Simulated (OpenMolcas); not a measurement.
**PBE0/def2-TZVPP run of SiHF3 (SMILES F[SiH](F)F)**

What is the vertical singlet–triplet gap of SiHF3 at PBE0/def2-TZVPP? 

Program for the calculation: OpenMolcas 26.06.

### 1 The molecule

The species is SiHF3 (5 atoms), meant as a singlet with charge 0. As SMILES, `F[SiH](F)F`. The shape is that of a PBE0-D4/def2-TZVP optimisation.

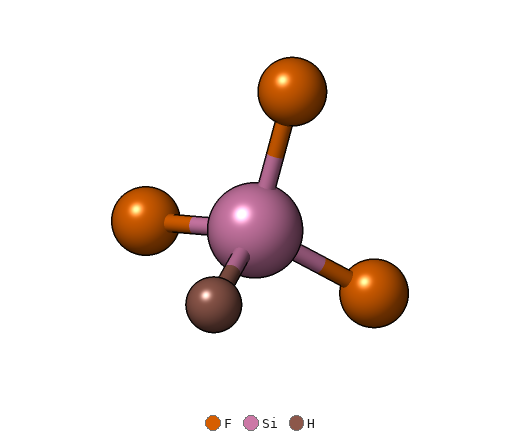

The structure, seen from a chosen angle (fluorine orange, silicon pink, hydrogen brown).

### 2 The energy at PBE0/def2-TZVPP

The input, mol.xyz:

```xyz
5

F     -0.447100    -0.082200     1.491300
Si     0.040700     0.001700    -0.001800
F     -0.597100     1.281400    -0.657200
F     -0.495900    -1.263300    -0.767200
H      1.499400     0.062400    -0.065100
```

The input, job.input:

```
>>> EXPORT MOLCAS_PRINT=2

&gateway
  baslib=$CurrDir
  coord=mol.xyz
  basis=def2-TZVPP
  group=NoSym

&seward

&scf
  ksdft=PBE0
  prorbitals=1 1
```

The basis set def2-TZVPP is read from a file made from the Basis Set Exchange's data (not shown).

Launch:

```sh
$ export MOLCAS_MEM=1860
$ pymolcas job.input > job.log
```

Output:

```text
--- Start Module: gateway ---
[...]
--- Stop Module: gateway /rc=_RC_ALL_IS_WELL_ ---
--- Start Module: seward ---
[...]
      Basis functions          149
--- Stop Module: seward /rc=_RC_ALL_IS_WELL_ ---
[...]
--- Start Module: scf ---
[...]
       Convergence after  10 Iterations
[...]
::    Total KS-DFT energy                            -589.5672857249
[...]
      Total spin, S                                     0.0000000000
[...]
      Total electronic charge=   42.000000
      Total            charge=   -0.000000
[...]
      Dipole Moment (debye):
      Origin of the operator (angstrom)=   -0.3095   -0.0129    0.0134
                   X=  1.3162E+00               Y=  5.4849E-02               Z= -5.7653E-02           Total=  1.3186E+00
      Quadrupole Moment (debye*angstrom):
[...]
--- Stop Module: scf /rc=_RC_ALL_IS_WELL_ ---
[...]
```

It took 29 s on 1 thread of Arm Neoverse V2, shared host; peak memory 0.96 GiB.

### 3 The triplet at the same level

mol.xyz is that of step 2.

The input, job.inp:

```
&GATEWAY
 BasLib=$CurrDir
 Coord=mol.xyz
 Basis=def2-TZVPP
 Group=NoSym

&SEWARD

&SCF
 UHF
 Spin=3
 KSDFT=PBE0
 PrOrbitals=1 1
```

The basis set def2-TZVPP is read from a file made from the Basis Set Exchange's data (not shown).

Launch:

```sh
$ export MOLCAS_MEM=1860
$ pymolcas job.inp > job.log
```

Output:

```text
--- Start Module: gateway ---
[...]
--- Stop Module: gateway /rc=_RC_ALL_IS_WELL_ ---
--- Start Module: seward ---
[...]
      Basis functions          149
--- Stop Module: seward /rc=_RC_ALL_IS_WELL_ ---
[...]
--- Start Module: scf ---
[...]
       Convergence after  29 Iterations
[...]
::    Total KS-DFT energy                            -589.2106732489
[...]
      Total spin, S                                     1.0009876978
[...]
      Total electronic charge=   42.000000
      Total            charge=   -0.000000
[...]
      Dipole Moment (debye):
      Origin of the operator (angstrom)=   -0.3095   -0.0129    0.0134
                   X=  1.6265E+00               Y=  9.6827E-02               Z= -7.2517E-01           Total=  1.7835E+00
      Quadrupole Moment (debye*angstrom):
[...]
--- Stop Module: scf /rc=_RC_ALL_IS_WELL_ ---
[...]
```

Run time: 75 s. Hardware: 1 thread of Arm Neoverse V2, shared host; peak memory 0.97 GiB.

### 4 Outcome

Level: PBE0/def2-TZVPP.

```
                                        quantity          value
                           singlet: total energy  -589.56729 Eh
                          singlet: dipole moment         1.32 D
                            singlet: HOMO energy      -11.22 eV
                            singlet: LUMO energy        1.03 eV
                          singlet: HOMO–LUMO gap       12.25 eV
                           triplet: total energy  -589.21067 Eh
                          triplet: dipole moment         1.78 D
     triplet: HOMO energy (highest over α and β)       -2.19 eV
                                   triplet: ⟨S²⟩          2.003
vertical energy of the triplet above the singlet       9.704 eV
```

What this shows: At this shape the triplet lies 9.70 eV (224 kcal/mol) above the singlet. Mulliken charges (triplet) run from -0.21 on F1 to +0.34 on Si2.
